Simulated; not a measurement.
## Electronic structure of C5H8InP (In(phosphinine)H3) in real space

The calculation's input:

```
crystal:
  periodic: [false, false, false]
  atoms:
    - {symbol: In, position_ang: [1.152885, 1.899715, -2.668606]}
    - {symbol: P, position_ang: [0.222325, 0.366761, -0.518328]}
    - {symbol: C, position_ang: [-1.293779, 0.473233, 0.296942]}
    - {symbol: C, position_ang: [-1.647702, -0.347877, 1.363183]}
    - {symbol: C, position_ang: [-0.814228, -1.340597, 1.882309]}
    - {symbol: C, position_ang: [0.461080, -1.605526, 1.379261]}
    - {symbol: C, position_ang: [1.027290, -0.910974, 0.314697]}
    - {symbol: H, position_ang: [-2.000522, 1.231772, -0.052773]}
    - {symbol: H, position_ang: [-2.631969, -0.207967, 1.821028]}
    - {symbol: H, position_ang: [-1.176617, -1.937456, 2.723145]}
    - {symbol: H, position_ang: [1.046741, -2.401951, 1.849042]}
    - {symbol: H, position_ang: [2.034471, -1.174388, -0.021982]}
    - {symbol: H, position_ang: [2.825742, 1.756683, -2.213469]}
    - {symbol: H, position_ang: [0.258066, 3.322605, -2.221905]}
    - {symbol: H, position_ang: [0.536205, 0.875967, -3.932545]}
basis:
  gaussian: {orbitals: def2-TZVP, initial_orbitals: start.molden}
hamiltonian: {xc: pbe0, dispersion: d4}
scf: {omitted_lower_state_checks: [starts]}
output: {orbitals: {seedname: orbitals}}
```

Launched as:

```sh
dft run in.yaml --threads 4 --pin off --events-out ev --progress --plain --max-ram 8704MiB
```

Geometry: PBE0-D4/def2-SVP; core potentials replace the inner electrons of In.

Level of theory: RKS PBE0-D4/def2-TZVP.

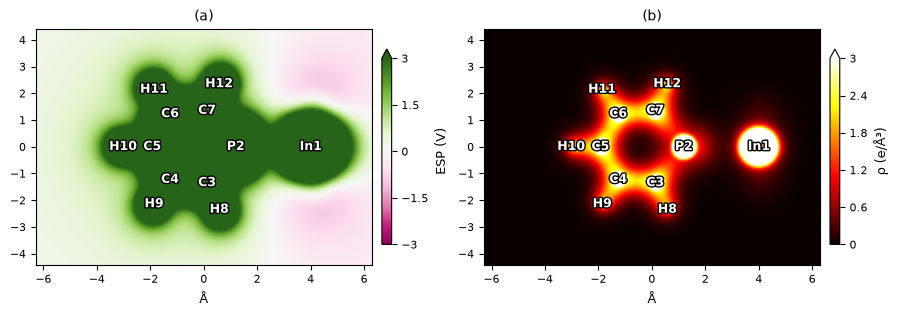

Figure 1. (a) molecular electrostatic potential; (b) electron density on the plane of atoms C4, C3 and H8.

Q: Read the bonding off the picture.

A: Atoms in the plane: In, P, C and H. C–C (1.39 Å): ρ is about 2.1 e/Å³ halfway. C–P (1.72 Å): ρ is about 1.3 e/Å³ halfway. In–P (2.80 Å): the density is about 0.27 e/Å³ at the midpoint. C–H (1.09 Å): the density is about 2 e/Å³ at the midpoint. In this plane, outside the dense part of the molecule, the potential is most negative (−0.9 V) near H13, which lies off the plane.

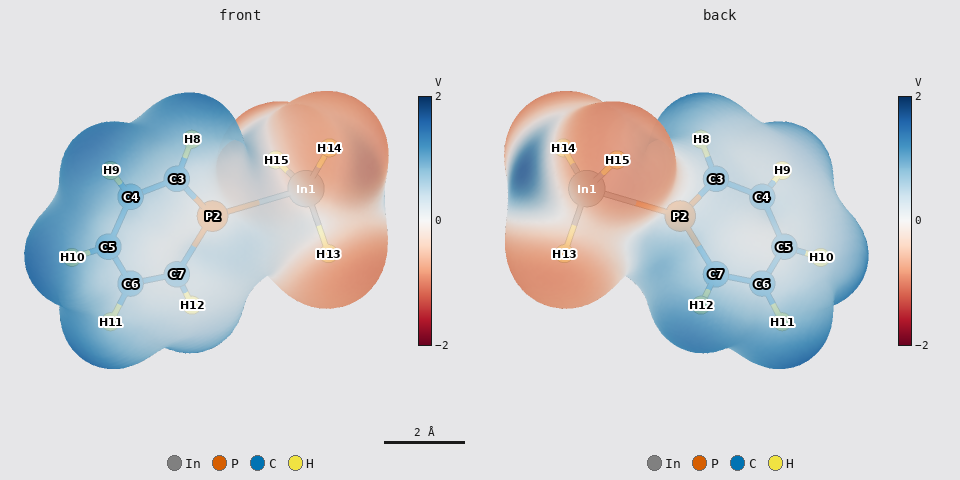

Figure 2. The molecular electrostatic potential painted on the density surface at 0.002 e/bohr³, seen from the front and from behind; the colour scale runs from red (negative) to blue (positive).

Q: Which sites attract a positive test charge, and which a negative one?

A: A positive charge is drawn to the negative regions and a negative charge to the positive ones. The most negative region (about −0.9 V, or −21 kcal/mol for a unit charge) lies over H13, H14 and H15, the most positive (about +1.5 V, or +35 kcal/mol for a unit charge) over In1, H9, H10 and H11.

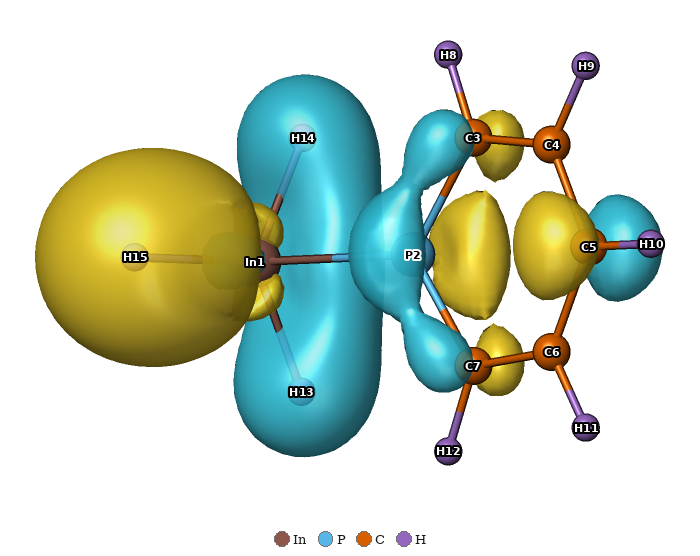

Figure 3. The HOMO at ±0.1 Å⁻³ᐟ² (yellow and cyan are the two phases), seen at an oblique angle.

Q: Where does this orbital lie, and at what energy?

A: Its weight (Hirshfeld) is mainly on H15 (about 30 %), In1 (about 30 %), H13 (about 10 %) and H14 (about 10 %). Its energy is −7.30 eV.

Cost: the PBE0-D4/def2-TZVP single point behind this (15 atoms in its input) took 3.6 s on 4 threads of Intel Xeon 6975P-C. The host was shared, so the time is rough. The program was a development build.
